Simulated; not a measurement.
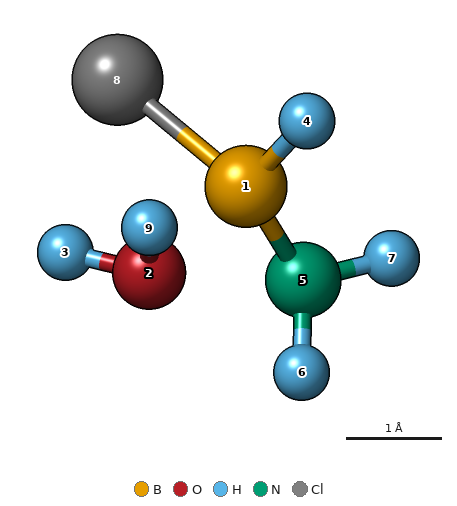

*The structure as given in the input (ball-and-stick view, seen at a tilt; atoms are numbered from 1 in the order of the input).*

Bond lengths as drawn: B–Cl 1.93 Å, B–H 1.21 Å, B–N 1.46 Å, H–N 1.02 Å and H–O 0.98 to 0.99 Å.

**BNH$_{5}$ClO: molecular dynamics (part 1 of 3)**

- system: BNH$_{5}$ClO
- method: RKS PBE/def2-mTZVP

It belongs to a series of runs on one base structure; here: dynamics from the highest image of the converged band. Figures and captions count atoms from 1; the log counts them from 0 in places.

### Input
```yaml
crystal:
  periodic: [false, false, false]
  atoms:
    - { symbol: B, position_ang: [-0.266916, 0.522906, -0.011494] }
    - { symbol: O, position_ang: [-0.565864, 0.101812, 1.606328] }
    - { symbol: H, position_ang: [-0.980578, 0.938717, 1.93528] }
    - { symbol: H, position_ang: [0.914729, 0.305297, -0.165087] }
    - { symbol: "N", position_ang: [-1.313998, -0.160395, -0.766388] }
    - { symbol: H, position_ang: [-1.782323, -0.942111, -0.311332] }
    - { symbol: H, position_ang: [-1.074523, -0.420322, -1.72189] }
    - { symbol: Cl, position_ang: [-0.490005, 2.432802, 0.168834] }
    - { symbol: H, position_ang: [0.317777, 0.081894, 2.030248] }
basis:
  gaussian: { orbitals: def2-mTZVP }
hamiltonian:
  xc: pbe
md:
  timestep: 0.5
  n_steps: 200
  ensemble: nve
  temperature: 300.0
  initial_velocities: maxwell_boltzmann
  seed: 11208
```

Machine: 2 threads of Arm Neoverse V1, 24 GiB of memory available, shared host.

Command:
```bash
dft run input.yaml --threads 2 --pin off --max-ram 3072MiB --backend cpu --events-out ev --progress --plain --runs-dir out
```

### Output
```
Engine: dft, aarch64-unknown-linux-gnu
Functional definition: PBE
  parameter kappa = 0.804
  parameter beta = 0.06672455060314922
  exchange = pbe_x(kappa = kappa, mu = beta*pi^2/3)
  correlation = pbe_c(beta = beta)
913 factors; their error is unknown
mean field evaluation 1: about -16797.9673 eV, gradient 8.3e1 eV
mean field evaluation 2: about -16728.5392 eV, gradient 1.5e2 eV
mean field evaluation 4: about -16809.8593 eV, gradient 2.0e1 eV
mean field evaluation 8: about -16810.5061 eV, gradient 1.7e-1 eV
mean field evaluation 16: about -16810.4780 eV, gradient 3.7e-4 eV
mean field -16810.47801312 eV, -617.7736724309 hartree, gradient 4.2e-5 eV, S^2 0.000000; 0 other end points of the search recorded, 0 dependent functions left out
the calculation of the forces begins
reference -16810.47805016 eV, -617.7736737921 hartree; 21, 21 occupied and 78, 78 virtual orbitals, 913 factors
md step     0: t =     0.00 fs  T =   300.0 K  F+E_penalty+E_count = -16810.47801312 eV  E_kin = 0.271446 eV  conserved = -16810.20656712 eV  (29 SCF iters)
these checks for a lower state are left out or cut short: starts, cluster_reference, orbital_swaps, neighbouring_geometries, increment
913 factors; their error is unknown
mean field -16810.46885488 eV, -617.7733358719 hartree, gradient 2.5e-5 eV, S^2 0.000000; 0 other end points of the search recorded, 0 dependent functions left out
the calculation of the forces begins
reference -16810.46889198 eV, -617.7733372354 hartree; 21, 21 occupied and 78, 78 virtual orbitals, 913 factors
md step     1: t =     0.50 fs  T =   290.1 K  F+E_penalty+E_count = -16810.46885488 eV  E_kin = 0.262496 eV  conserved = -16810.20635860 eV  (31 SCF iters)
[... from here on the SCF iterations and repeated set-up lines of each step are left out, up to the last step ...]
md step     2: t =     1.00 fs  T =   263.7 K  F+E_penalty+E_count = -16810.44446406 eV  E_kin = 0.238590 eV  conserved = -16810.20587360 eV  (30 SCF iters)
md step     3: t =     1.50 fs  T =   228.9 K  F+E_penalty+E_count = -16810.41239614 eV  E_kin = 0.207095 eV  conserved = -16810.20530093 eV  (31 SCF iters)
md step     4: t =     2.00 fs  T =   195.5 K  F+E_penalty+E_count = -16810.38167242 eV  E_kin = 0.176854 eV  conserved = -16810.20481863 eV  (31 SCF iters)
md step     5: t =     2.50 fs  T =   171.7 K  F+E_penalty+E_count = -16810.35992391 eV  E_kin = 0.155364 eV  conserved = -16810.20455945 eV  (29 SCF iters)
md step     6: t =     3.00 fs  T =   162.1 K  F+E_penalty+E_count = -16810.35124386 eV  E_kin = 0.146651 eV  conserved = -16810.20459326 eV  (30 SCF iters)
md step     7: t =     3.50 fs  T =   166.0 K  F+E_penalty+E_count = -16810.35507936 eV  E_kin = 0.150168 eV  conserved = -16810.20491158 eV  (31 SCF iters)
md step     8: t =     4.00 fs  T =   177.9 K  F+E_penalty+E_count = -16810.36641094 eV  E_kin = 0.160995 eV  conserved = -16810.20541642 eV  (31 SCF iters)
md step     9: t =     4.50 fs  T =   189.5 K  F+E_penalty+E_count = -16810.37736214 eV  E_kin = 0.171434 eV  conserved = -16810.20592778 eV  (31 SCF iters)
md step    10: t =     5.00 fs  T =   192.1 K  F+E_penalty+E_count = -16810.38006918 eV  E_kin = 0.173842 eV  conserved = -16810.20622675 eV  (31 SCF iters)
md step    11: t =     5.50 fs  T =   181.2 K  F+E_penalty+E_count = -16810.37007066 eV  E_kin = 0.163925 eV  conserved = -16810.20614590 eV  (31 SCF iters)
md step    12: t =     6.00 fs  T =   158.2 K  F+E_penalty+E_count = -16810.34879032 eV  E_kin = 0.143107 eV  conserved = -16810.20568338 eV  (30 SCF iters)
md step    13: t =     6.50 fs  T =   130.8 K  F+E_penalty+E_count = -16810.32342626 eV  E_kin = 0.118368 eV  conserved = -16810.20505849 eV  (30 SCF iters)
md step    14: t =     7.00 fs  T =   109.3 K  F+E_penalty+E_count = -16810.30353717 eV  E_kin = 0.098923 eV  conserved = -16810.20461389 eV  (31 SCF iters)
md step    15: t =     7.50 fs  T =   100.9 K  F+E_penalty+E_count = -16810.29588042 eV  E_kin = 0.091292 eV  conserved = -16810.20458812 eV  (30 SCF iters)
md step    16: t =     8.00 fs  T =   106.0 K  F+E_penalty+E_count = -16810.30084810 eV  E_kin = 0.095902 eV  conserved = -16810.20494657 eV  (30 SCF iters)
md step    17: t =     8.50 fs  T =   118.8 K  F+E_penalty+E_count = -16810.31294531 eV  E_kin = 0.107515 eV  conserved = -16810.20543075 eV  (31 SCF iters)
md step    18: t =     9.00 fs  T =   131.4 K  F+E_penalty+E_count = -16810.32462959 eV  E_kin = 0.118868 eV  conserved = -16810.20576142 eV  (31 SCF iters)
md step    19: t =     9.50 fs  T =   137.9 K  F+E_penalty+E_count = -16810.33057761 eV  E_kin = 0.124776 eV  conserved = -16810.20580131 eV  (30 SCF iters)
md step    20: t =    10.00 fs  T =   137.4 K  F+E_penalty+E_count = -16810.32990720 eV  E_kin = 0.124326 eV  conserved = -16810.20558137 eV  (30 SCF iters)
md step    21: t =    10.50 fs  T =   133.3 K  F+E_penalty+E_count = -16810.32583436 eV  E_kin = 0.120601 eV  conserved = -16810.20523318 eV  (31 SCF iters)
md step    22: t =    11.00 fs  T =   131.3 K  F+E_penalty+E_count = -16810.32369625 eV  E_kin = 0.118788 eV  conserved = -16810.20490871 eV  (31 SCF iters)
md step    23: t =    11.50 fs  T =   136.9 K  F+E_penalty+E_count = -16810.32856279 eV  E_kin = 0.123834 eV  conserved = -16810.20472907 eV  (31 SCF iters)
md step    24: t =    12.00 fs  T =   153.1 K  F+E_penalty+E_count = -16810.34327926 eV  E_kin = 0.138516 eV  conserved = -16810.20476325 eV  (30 SCF iters)
md step    25: t =    12.50 fs  T =   179.4 K  F+E_penalty+E_count = -16810.36733699 eV  E_kin = 0.162316 eV  conserved = -16810.20502050 eV  (31 SCF iters)
md step    26: t =    13.00 fs  T =   211.4 K  F+E_penalty+E_count = -16810.39672881 eV  E_kin = 0.191284 eV  conserved = -16810.20544523 eV  (30 SCF iters)
md step    27: t =    13.50 fs  T =   242.0 K  F+E_penalty+E_count = -16810.42487142 eV  E_kin = 0.218957 eV  conserved = -16810.20591462 eV  (30 SCF iters)
md step    28: t =    14.00 fs  T =   263.4 K  F+E_penalty+E_count = -16810.44459252 eV  E_kin = 0.238339 eV  conserved = -16810.20625342 eV  (30 SCF iters)
md step    29: t =    14.50 fs  T =   270.3 K  F+E_penalty+E_count = -16810.45087915 eV  E_kin = 0.244590 eV  conserved = -16810.20628875 eV  (32 SCF iters)
md step    30: t =    15.00 fs  T =   262.5 K  F+E_penalty+E_count = -16810.44348110 eV  E_kin = 0.237533 eV  conserved = -16810.20594844 eV  (31 SCF iters)
md step    31: t =    15.50 fs  T =   245.9 K  F+E_penalty+E_count = -16810.42787478 eV  E_kin = 0.222524 eV  conserved = -16810.20535124 eV  (31 SCF iters)
md step    32: t =    16.00 fs  T =   230.5 K  F+E_penalty+E_count = -16810.41332528 eV  E_kin = 0.208536 eV  conserved = -16810.20478944 eV  (29 SCF iters)
md step    33: t =    16.50 fs  T =   225.3 K  F+E_penalty+E_count = -16810.40843035 eV  E_kin = 0.203870 eV  conserved = -16810.20456040 eV  (31 SCF iters)
md step    34: t =    17.00 fs  T =   234.2 K  F+E_penalty+E_count = -16810.41666745 eV  E_kin = 0.211902 eV  conserved = -16810.20476582 eV  (31 SCF iters)
md step    35: t =    17.50 fs  T =   253.8 K  F+E_penalty+E_count = -16810.43485815 eV  E_kin = 0.229598 eV  conserved = -16810.20525972 eV  (30 SCF iters)
md step    36: t =    18.00 fs  T =   275.8 K  F+E_penalty+E_count = -16810.45533128 eV  E_kin = 0.249557 eV  conserved = -16810.20577382 eV  (30 SCF iters)
md step    37: t =    18.50 fs  T =   291.7 K  F+E_penalty+E_count = -16810.46999540 eV  E_kin = 0.263911 eV  conserved = -16810.20608486 eV  (32 SCF iters)
md step    38: t =    19.00 fs  T =   295.9 K  F+E_penalty+E_count = -16810.47382507 eV  E_kin = 0.267722 eV  conserved = -16810.20610336 eV  (32 SCF iters)
md step    39: t =    19.50 fs  T =   287.9 K  F+E_penalty+E_count = -16810.46634851 eV  E_kin = 0.260481 eV  conserved = -16810.20586791 eV  (28 SCF iters)
md step    40: t =    20.00 fs  T =   271.5 K  F+E_penalty+E_count = -16810.45112874 eV  E_kin = 0.245635 eV  conserved = -16810.20549327 eV  (32 SCF iters)
md step    41: t =    20.50 fs  T =   253.0 K  F+E_penalty+E_count = -16810.43399917 eV  E_kin = 0.228884 eV  conserved = -16810.20511468 eV  (32 SCF iters)
md step    42: t =    21.00 fs  T =   238.8 K  F+E_penalty+E_count = -16810.42092183 eV  E_kin = 0.216073 eV  conserved = -16810.20484833 eV  (31 SCF iters)
md step    43: t =    21.50 fs  T =   233.6 K  F+E_penalty+E_count = -16810.41612093 eV  E_kin = 0.211353 eV  conserved = -16810.20476774 eV  (31 SCF iters)
md step    44: t =    22.00 fs  T =   238.7 K  F+E_penalty+E_count = -16810.42090436 eV  E_kin = 0.216016 eV  conserved = -16810.20488825 eV  (31 SCF iters)
md step    45: t =    22.50 fs  T =   252.3 K  F+E_penalty+E_count = -16810.43343597 eV  E_kin = 0.228279 eV  conserved = -16810.20515704 eV  (32 SCF iters)
md step    46: t =    23.00 fs  T =   269.8 K  F+E_penalty+E_count = -16810.44960035 eV  E_kin = 0.244144 eV  conserved = -16810.20545670 eV  (31 SCF iters)
md step    47: t =    23.50 fs  T =   286.5 K  F+E_penalty+E_count = -16810.46485753 eV  E_kin = 0.259218 eV  conserved = -16810.20563974 eV  (32 SCF iters)
md step    48: t =    24.00 fs  T =   299.4 K  F+E_penalty+E_count = -16810.47649762 eV  E_kin = 0.270895 eV  conserved = -16810.20560269 eV  (32 SCF iters)
md step    49: t =    24.50 fs  T =   309.2 K  F+E_penalty+E_count = -16810.48514780 eV  E_kin = 0.279780 eV  conserved = -16810.20536793 eV  (32 SCF iters)
md step    50: t =    25.00 fs  T =   319.7 K  F+E_penalty+E_count = -16810.49435835 eV  E_kin = 0.289264 eV  conserved = -16810.20509471 eV  (30 SCF iters)
md step    51: t =    25.50 fs  T =   335.1 K  F+E_penalty+E_count = -16810.50818407 eV  E_kin = 0.303208 eV  conserved = -16810.20497557 eV  (30 SCF iters)
md step    52: t =    26.00 fs  T =   357.2 K  F+E_penalty+E_count = -16810.52831261 eV  E_kin = 0.323216 eV  conserved = -16810.20509642 eV  (31 SCF iters)
md step    53: t =    26.50 fs  T =   383.9 K  F+E_penalty+E_count = -16810.55277360 eV  E_kin = 0.347381 eV  conserved = -16810.20539220 eV  (31 SCF iters)
md step    54: t =    27.00 fs  T =   410.2 K  F+E_penalty+E_count = -16810.57690716 eV  E_kin = 0.371190 eV  conserved = -16810.20571674 eV  (31 SCF iters)
md step    55: t =    27.50 fs  T =   430.7 K  F+E_penalty+E_count = -16810.59561695 eV  E_kin = 0.389684 eV  conserved = -16810.20593298 eV  (30 SCF iters)
md step    56: t =    28.00 fs  T =   441.6 K  F+E_penalty+E_count = -16810.60553896 eV  E_kin = 0.399576 eV  conserved = -16810.20596293 eV  (31 SCF iters)
md step    57: t =    28.50 fs  T =   442.6 K  F+E_penalty+E_count = -16810.60629639 eV  E_kin = 0.400494 eV  conserved = -16810.20580260 eV  (29 SCF iters)
md step    58: t =    29.00 fs  T =   436.6 K  F+E_penalty+E_count = -16810.60056661 eV  E_kin = 0.395050 eV  conserved = -16810.20551657 eV  (31 SCF iters)
md step    59: t =    29.50 fs  T =   428.6 K  F+E_penalty+E_count = -16810.59305471 eV  E_kin = 0.387842 eV  conserved = -16810.20521225 eV  (31 SCF iters)
md step    60: t =    30.00 fs  T =   424.2 K  F+E_penalty+E_count = -16810.58878705 eV  E_kin = 0.383786 eV  conserved = -16810.20500095 eV  (31 SCF iters)
md step    61: t =    30.50 fs  T =   427.0 K  F+E_penalty+E_count = -16810.59133995 eV  E_kin = 0.386380 eV  conserved = -16810.20495962 eV  (30 SCF iters)
md step    62: t =    31.00 fs  T =   438.2 K  F+E_penalty+E_count = -16810.60160534 eV  E_kin = 0.396499 eV  conserved = -16810.20510634 eV  (31 SCF iters)
md step    63: t =    31.50 fs  T =   455.4 K  F+E_penalty+E_count = -16810.61749257 eV  E_kin = 0.412100 eV  conserved = -16810.20539258 eV  (31 SCF iters)
md step    64: t =    32.00 fs  T =   474.1 K  F+E_penalty+E_count = -16810.63469270 eV  E_kin = 0.428980 eV  conserved = -16810.20571231 eV  (30 SCF iters)
md step    65: t =    32.50 fs  T =   488.9 K  F+E_penalty+E_count = -16810.64833755 eV  E_kin = 0.442403 eV  conserved = -16810.20593415 eV  (31 SCF iters)
md step    66: t =    33.00 fs  T =   496.3 K  F+E_penalty+E_count = -16810.65502385 eV  E_kin = 0.449065 eV  conserved = -16810.20595869 eV  (31 SCF iters)
md step    67: t =    33.50 fs  T =   495.7 K  F+E_penalty+E_count = -16810.65429994 eV  E_kin = 0.448517 eV  conserved = -16810.20578254 eV  (31 SCF iters)
md step    68: t =    34.00 fs  T =   489.8 K  F+E_penalty+E_count = -16810.64868129 eV  E_kin = 0.443168 eV  conserved = -16810.20551364 eV  (31 SCF iters)
md step    69: t =    34.50 fs  T =   482.7 K  F+E_penalty+E_count = -16810.64203113 eV  E_kin = 0.436735 eV  conserved = -16810.20529659 eV  (30 SCF iters)
md step    70: t =    35.00 fs  T =   477.7 K  F+E_penalty+E_count = -16810.63741806 eV  E_kin = 0.432213 eV  conserved = -16810.20520540 eV  (31 SCF iters)
md step    71: t =    35.50 fs  T =   476.1 K  F+E_penalty+E_count = -16810.63599834 eV  E_kin = 0.430784 eV  conserved = -16810.20521428 eV  (30 SCF iters)
md step    72: t =    36.00 fs  T =   477.6 K  F+E_penalty+E_count = -16810.63736260 eV  E_kin = 0.432098 eV  conserved = -16810.20526422 eV  (31 SCF iters)
md step    73: t =    36.50 fs  T =   480.9 K  F+E_penalty+E_count = -16810.64044515 eV  E_kin = 0.435122 eV  conserved = -16810.20532360 eV  (30 SCF iters)
md step    74: t =    37.00 fs  T =   484.9 K  F+E_penalty+E_count = -16810.64410173 eV  E_kin = 0.438718 eV  conserved = -16810.20538365 eV  (31 SCF iters)
md step    75: t =    37.50 fs  T =   488.4 K  F+E_penalty+E_count = -16810.64733273 eV  E_kin = 0.441902 eV  conserved = -16810.20543092 eV  (30 SCF iters)
md step    76: t =    38.00 fs  T =   490.8 K  F+E_penalty+E_count = -16810.64949622 eV  E_kin = 0.444050 eV  conserved = -16810.20544604 eV  (30 SCF iters)
md step    77: t =    38.50 fs  T =   491.9 K  F+E_penalty+E_count = -16810.65054705 eV  E_kin = 0.445124 eV  conserved = -16810.20542309 eV  (31 SCF iters)
md step    78: t =    39.00 fs  T =   492.6 K  F+E_penalty+E_count = -16810.65106437 eV  E_kin = 0.445684 eV  conserved = -16810.20537990 eV  (31 SCF iters)
md step    79: t =    39.50 fs  T =   493.6 K  F+E_penalty+E_count = -16810.65192989 eV  E_kin = 0.446579 eV  conserved = -16810.20535073 eV  (31 SCF iters)
md step    80: t =    40.00 fs  T =   495.6 K  F+E_penalty+E_count = -16810.65377807 eV  E_kin = 0.448412 eV  conserved = -16810.20536625 eV  (31 SCF iters)
md step    81: t =    40.50 fs  T =   498.5 K  F+E_penalty+E_count = -16810.65652338 eV  E_kin = 0.451091 eV  conserved = -16810.20543193 eV  (30 SCF iters)
md step    82: t =    41.00 fs  T =   501.5 K  F+E_penalty+E_count = -16810.65928887 eV  E_kin = 0.453773 eV  conserved = -16810.20551635 eV  (32 SCF iters)
md step    83: t =    41.50 fs  T =   503.2 K  F+E_penalty+E_count = -16810.66090035 eV  E_kin = 0.455340 eV  conserved = -16810.20556059 eV  (31 SCF iters)
md step    84: t =    42.00 fs  T =   503.1 K  F+E_penalty+E_count = -16810.66077447 eV  E_kin = 0.455258 eV  conserved = -16810.20551634 eV  (31 SCF iters)
md step    85: t =    42.50 fs  T =   502.0 K  F+E_penalty+E_count = -16810.65960807 eV  E_kin = 0.454211 eV  conserved = -16810.20539744 eV  (30 SCF iters)
md step    86: t =    43.00 fs  T =   501.6 K  F+E_penalty+E_count = -16810.65912773 eV  E_kin = 0.453833 eV  conserved = -16810.20529470 eV  (31 SCF iters)
md step    87: t =    43.50 fs  T =   503.3 K  F+E_penalty+E_count = -16810.66074219 eV  E_kin = 0.455433 eV  conserved = -16810.20530929 eV  (30 SCF iters)
md step    88: t =    44.00 fs  T =   506.9 K  F+E_penalty+E_count = -16810.66409273 eV  E_kin = 0.458643 eV  conserved = -16810.20544952 eV  (31 SCF iters)
md step    89: t =    44.50 fs  T =   509.9 K  F+E_penalty+E_count = -16810.66695738 eV  E_kin = 0.461347 eV  conserved = -16810.20561085 eV  (31 SCF iters)
```

The PBE/def2-mTZVP dynamics run behind this (9 atoms in its input) took 5.1 min (wall time) on 2 threads of Arm Neoverse V1. The machine was shared, so the time is rough. The program was a development build.
